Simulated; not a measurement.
# Na3Al2: one candidate of a structure search, part 2 of 2

Aim: relax a trial structure of Na3Al2 and see where it ends.

DFT PBE, scalar-relativistic, plane waves, PAW.

## (4) Final relaxation

The end of the coarse run is made exact in the group found at a tolerance of 0.06 Å and reduced to its primitive cell.

Input file input.yaml:

```yaml
crystal:
  lattice:
    - [5.2555573805, 0.0, 0.0]
    - [-2.6277786903, 4.5514462026, 0.0]
    - [0.0, 0.0, 5.8880858768]
  atoms:
    - { symbol: Na, position: [0.6666666667, 0.3333333333, 0.5] }
    - { symbol: Na, position: [0.0, 0.0, 0.5] }
    - { symbol: Na, position: [0.3333333333, 0.6666666667, 0.5] }
    - { symbol: Al, position: [0.3333333333, 0.6666666667, 0.0] }
    - { symbol: Al, position: [0.6666666667, 0.3333333333, 0.0] }
basis:
  ecutwfc: 420
kpoints:
  mp_grid: { grid: [12, 12, 6] }
hamiltonian:
  xc: pbe
scf:
  occupations: { method: gaussian, width: 0.1 }
output:
  forces: true
  stress: true
  eigenvalues: true
  write_density: true
  write_potential: true
  elf: true
  volumetric_format: npy
relax:
  adjacent_minimum: "off"
  f_tol: 0.01
  max_steps: 80
  cell: { stress_tol: 0.05 }
```

On the command line:

```
$ dft run input.yaml --threads 1 --pin off --max-ram 2560MiB --backend cpu --events-out ev --progress --plain --runs-dir out
```

The log of the run, shortened:

```text
Warning: RAYON_NUM_THREADS=1 ignored (pool sized by the plan → 1); use --threads N
[...]
Pseudopotentials: kind: paw
Pseudopotential: Na, paw, valence charge 9, recommended cutoff 420 eV (normal), Na.paw
Pseudopotential: Al, paw, valence charge 3, recommended cutoff 420 eV (normal), Al.paw
Functional definition: PBE
[...]
Crystal: 5 atoms, lattice volume = 140.845 Å³
Basis set: ecut = 420 eV, 2761 PW (Γ), exchange–correlation on 72×72×80 points (8 copies of the dense FFT grid, shifted against one another)
Bands: 22, of which v1, the nominal top of the filled ones, is band 17 counted from 1 (16 counted from 0)
Symmetry: 24 space group operations
Space group: P6/mmm (ITA 191), of the structure as read, at distance tolerance 5.2e-5 Å
k-points: 76 of 864
[...]
SCF iter   1: F=—  HF=-5531.886150 eV  |F-HF|=—  |Δ(HF+E_count)|=         —  Δρ=3.57e-3  dr2=8.67e-2  ethr=1.77e-3  ⟨swp⟩=5.9  Hψ=7767  notcnv=0
[...]
        0.000000       0.004224       0.000000
        0.000000       0.000000       0.006469
  P = ⅓ Tr σ = 0.0050 GPa (0.050 kbar)
--- Band table (eV; the first three rows and the last of 76) ---
[... band rows left out ...]
[...]
--- Relaxed structure (3 steps of the walk, 3 accepted, 1 SCFs on fresh bases) ---
  F+E_penalty+E_count = -5531.86528599 eV   max|allowed force component| = 1.758e-17 eV/Å   (the final SCF, on the basis selected at the relaxed cell)
  cell:  # Å, volume = 140.4301 Å³
    - [5.267117874267863, 2.8931053676970624e-11, 0.0]
    - [-2.6335589371589867, 4.561457883828596, 0.0]
    - [0.0, 0.0, 5.844986595488359]
  atoms:
    - { symbol: Na, position: [0.6666666666666666, 0.33333333333333326, 0.49999999999999994] }
    - { symbol: Na, position: [9.575103475204664e-36, 2.11573405310864e-36, 0.49999999999999994] }
    - { symbol: Na, position: [0.33333333333333326, 0.6666666666666665, 0.49999999999999994] }
    - { symbol: Al, position: [0.33333333333333326, 0.6666666666666665, 0.0] }
    - { symbol: Al, position: [0.6666666666666666, 0.33333333333333326, 0.0] }
```

Run time: 1.8 min. Hardware: 1 thread of Intel Xeon at 2.50GHz (Skylake/Cascade Lake), shared host; peak memory 0.52 GiB.

Step by step:

```
step  E - E(step 1) (eV/cell)  largest force component (eV/Å)  pressure (GPa)  volume (Å³)
   1                   0.0000                          0.0000           -0.06       140.85
   2                  -0.0016                          0.0000           -0.02       140.54
   3                  -0.0019                          0.0000            0.01       140.43
   4                  -0.0018                          0.0000            0.00       140.43
```

Step 1 is the start. Step 4 repeats the geometry before it on a plane-wave basis chosen anew for that cell, so its energy need not be comparable with the rows above.

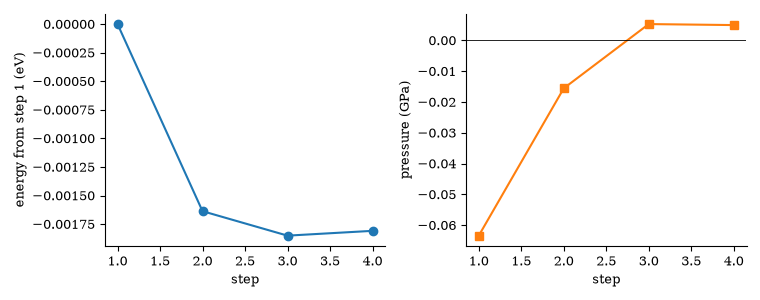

Energy and pressure along the relaxation.

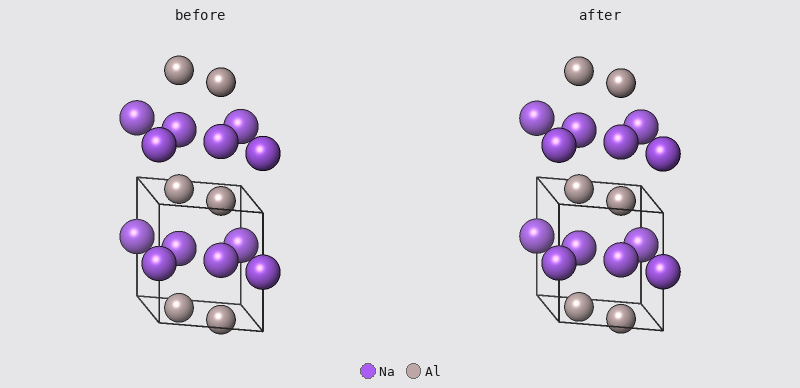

The structure before (left) and after (right) the relaxation, drawn at the same scale. The change is too small to see at this scale.

|  | before | after | change |
| --- | --- | --- | --- |
| a (Å) | 5.256 | 5.267 | +0.2 % |
| b (Å) | 5.256 | 5.267 | +0.2 % |
| c (Å) | 5.888 | 5.845 | -0.7 % |
| volume (Å³/atom) | 28.17 | 28.09 | -0.3 % |
| shortest distance (Å) | 2.944 | 2.922 | -0.7 % |
| space group (0.01 Å) | P6/mmm | P6/mmm | same |

Forces and stress were held to the start's 24 operations: a distortion of lower symmetry was not tested.

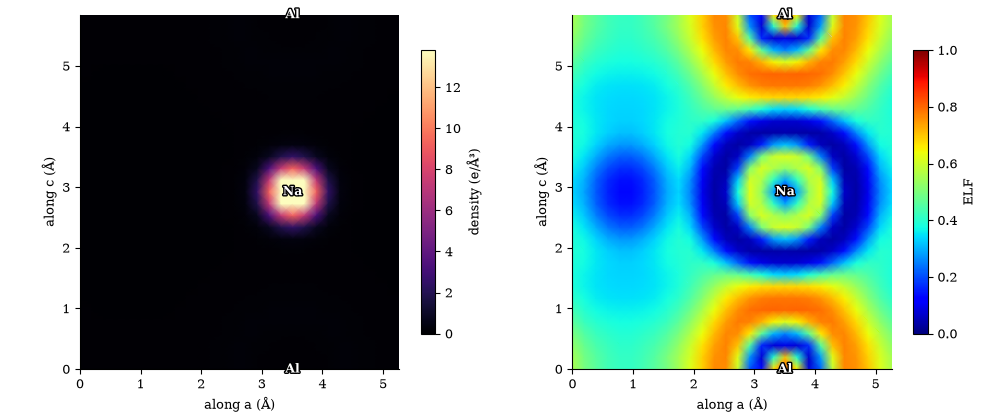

Density (left) and ELF (right) in a lattice plane of the grid's cell (edges 5.27 and 5.84 Å, at 0.333 of the third edge), which holds Na and Al. Only atoms in the plane are labelled; the density scale stops at 13.81 e/Å³. Both are smooth fields of the valence electrons: close to the nuclei they are not physical.

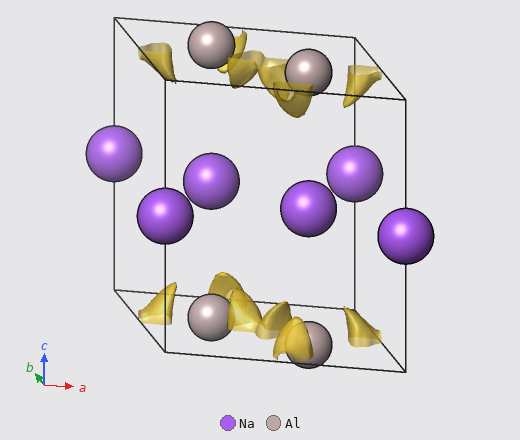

Surface of ELF = 0.81, drawn in one cell.

Maxima of ELF outside the ion cores: 0.87 on the Al–Al line, 1.0 Å from Al.

## (5) What came out

This closing draws on all 2 parts. Changes of volume or cell count from the first structure of part 1.

```
                              quantity                                                                       value
symmetry at the end (tolerance 0.05 Å)                                                space group P6/mmm (No. 191)
                     conventional cell  a = 5.267 Å, b = 5.267 Å, c = 5.845 Å, α = 90.00°, β = 90.00°, γ = 120.00°
                                volume                                                               28.09 Å³/atom
              energy over the elements                                                               +0.48 eV/atom
                       gap on the mesh                                                                none (metal)
```

What this shows: The space group P6/mmm (No. 191) is kept, and the volume per atom grows by 45.0 % from the first guess. The formation energy is positive, so the separate elements lie lower. No finished test with a distortion of lower symmetry is shown, so the end may be a saddle point.
